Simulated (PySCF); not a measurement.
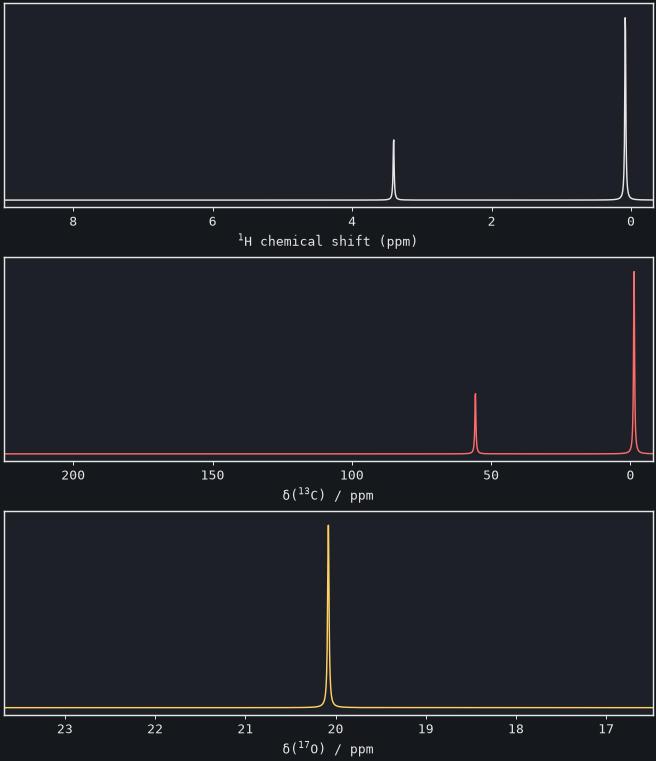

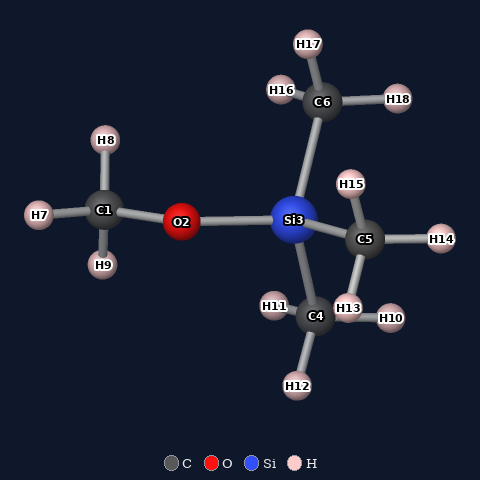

Spectrum and numbered structure of C₄H₁₂OSi, SMILES CO[Si](C)(C)C. GIAO shifts, WP04/pcSseg-2 (IEF-PCM chloroform) with PySCF 2.14.0, at a PBE0-D3(BJ)/def2-TZVP geometry (no frequency check), against TMS for ¹H, TMS for ¹³C and H₂O for ¹⁷O computed at the same level (¹⁷O: a single water molecule, while the usual scale starts at liquid water and gives values some tens of ppm lower). fully decoupled, line heights follow the number of nuclei, widths are arbitrary (no quadrupolar broadening); values of one conformer, averaged over nuclei that symmetry or rotation about single bonds exchange, these motions taken as fast.

Assign the ¹H signals to the numbered atoms.

```
δ (ppm)  nuclei                                        atoms
   3.41       3                                   H7, H8, H9
   0.08       9  H10, H11, H12, H13, H14, H15, H16, H17, H18
```

Which atoms give which ¹³C line?

```csv
δ (ppm),nuclei,atoms
55.7,1,C1
−1.3,3,"C4, C5, C6"
```

Where does the ¹⁷O line lie?

At 20.1 ppm (O2).

The WP04/pcSseg-2 NMR shielding run behind this (18 atoms in its input) needed 26 s (wall time) on 2 threads of AMD EPYC 9B45, with a peak memory of 2.7 GiB. The host was shared with other jobs, which can slow a run.
